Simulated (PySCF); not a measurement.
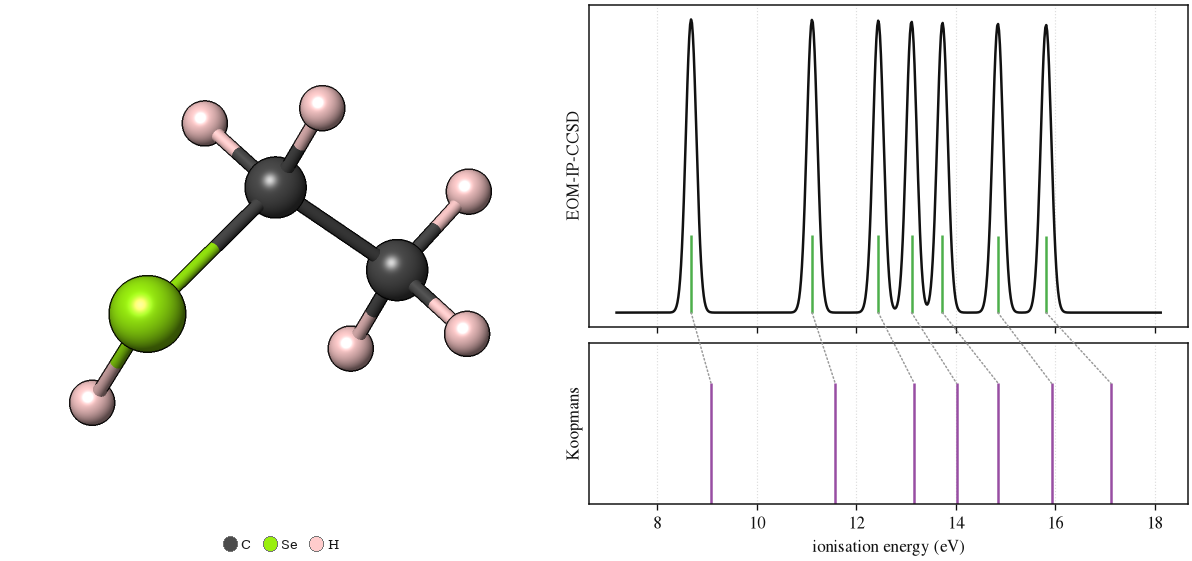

Valence photoelectron lines of C₂H₆Se, SMILES CC[SeH]: vertical EOM-IP-CCSD/aug-cc-pVDZ (frozen core, PySCF 2.14.0, at a PBE0-D3(BJ)/def2-SVP geometry (no frequency check); 7 lines, one for each of the 7 highest orbitals, so a line of a deeper orbital can be missing among them) above, Hartree-Fock orbital energies with the sign turned below, non-relativistic; dotted lines join each line to its leading orbital. Stick heights are one-hole weights (summed over degenerate lines), not cross-sections; Gaussian width 0.25 eV.

Q: What is the first vertical ionisation energy, and how far is Koopmans' value off?

A: 8.68 eV from the HOMO; Koopmans gives 9.08 eV, 0.40 eV too high.

Q: Do correlation and relaxation change the order of the lines?

A: Not among these holes, which come in the order of the orbitals, HOMO, HOMO−1, HOMO−2, HOMO−3, HOMO−4, HOMO−5, HOMO−6.

Known limits of this run: small basis, so the lines can lie some tenths of an eV too low.

The PySCF run behind this (9 atoms in its input) took 2.2 min on one thread of Intel Xeon Platinum 8259CL, with a peak memory of 2.4 GiB. The host was shared with other jobs, which can slow a run.
